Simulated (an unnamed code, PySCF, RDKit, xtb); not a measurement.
# AlN2H2F: from the formula to a structure

Only the formula AlN2H2F is given. Aim: find the structure of lowest free energy at 298.15 K, then its properties.

Plan: many cheap relaxations first (GFN2-xTB), then density-functional screening, relaxation at B3LYP-D3(BJ)/def2-SVP, vibrations and a final energy. The numbers are computed, not measured.

7 further runs of the same task are left out: 7 set aside as unsound or not needed.

### Step 1. Possible bonding patterns

A program enumerates the bonding patterns with one Lewis structure each (two rings at most, one unusual centre or charged pair), with their diastereomers. O–O, O–halogen and N–halogen bonds and N–N–N chains are not drawn. That gives 7 candidates.

```
label                  SMILES     spin
 c058        N#[N+][AlH2-][F]  singlet
 c154           N[N-][Al+][F]  singlet
 c334     [F][Al]1[N-][NH2+]1  singlet
 c373  [F][Al@@H-]1[N]=[NH+]1  singlet
 c439           N=[N][AlH][F]  singlet
 c723       [F][Al]1[NH][NH]1  singlet
 c848      [N-]=[NH+][AlH][F]  singlet
```

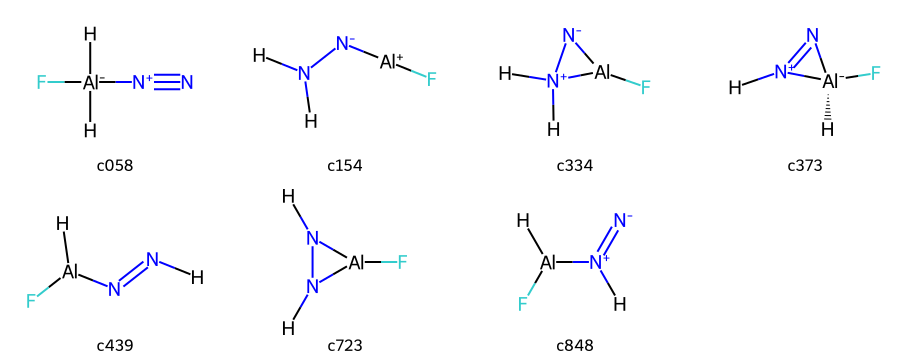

Structural formulas of the candidates.

Candidates are built by distance geometry, with a force field where one applies, in up to four conformers (letters a to d). 6 starts with atoms placed at random are added, to find patterns that the rules miss.

**Question.** With final energies at CCSD(T)/def2-TZVPP, which structure will this search put lowest in free energy, and by what margin?

| quantity | value |
| --- | --- |
| lowest structure found | N#[N+][AlH2-][F], singlet, Cs |
| next finalist | [F][Al@@H-]1[N]=[NH+]1, singlet, 40.4 kcal/mol higher in G |
| share at equilibrium, among the finalists | 100.0 % |
| harmonic wavenumbers, lowest and highest (B3LYP-D3(BJ)/def2-SVP) | 72 and 2499 cm⁻¹ |
| rotational constants, same geometry | 0.4436, 0.1013, 0.08576 cm⁻¹ |
| dipole moment (PBE0/def2-TZVPD) | 2.39 D |
| HOMO energy (PBE0/def2-TZVPD) | -8.47 eV |
| LUMO energy (PBE0/def2-TZVPD) | -2.15 eV |
| HOMO–LUMO gap (PBE0/def2-TZVPD) | 6.32 eV |
| lowest excitation (TD-PBE0/def2-SVPD) | 5.08 eV (f = 0.001) |
| strongest of the states computed, same level | 5.30 eV (f = 0.057) |
| lowest triplet excitation, same level, Tamm-Dancoff | 5.00 eV |
| vertical ionisation energy | 10.94 eV |
| vertical electron affinity | -0.14 eV (unbound: the value depends on the basis) |
| vertical triplet less singlet | +5.82 eV |

`N#[N+][AlH2-][F]` comes out lowest. The margin of 40.4 kcal/mol over the next finalist is beyond the usual error of the last level; it says nothing of structures that weren't ranked. GFN2-xTB, HF/STO-3G, r2SCAN-D4/def2-SVP, B3LYP-D3(BJ)/def2-SVP, HF/def2-TZVPP and MP2/def2-TZVPP already put its bonding pattern lowest among the structures in one piece. One minimum inside the window was never screened. The search is not exhaustive (a finite list of starts, one conformer a finalist), so a lower isomer can't be ruled out. Patterns outside the rules of the enumeration were met only by chance. The lowest isomer need not be the one that is made and kept in a bottle, which depends on barriers.

One program was a development build of the unnamed code.
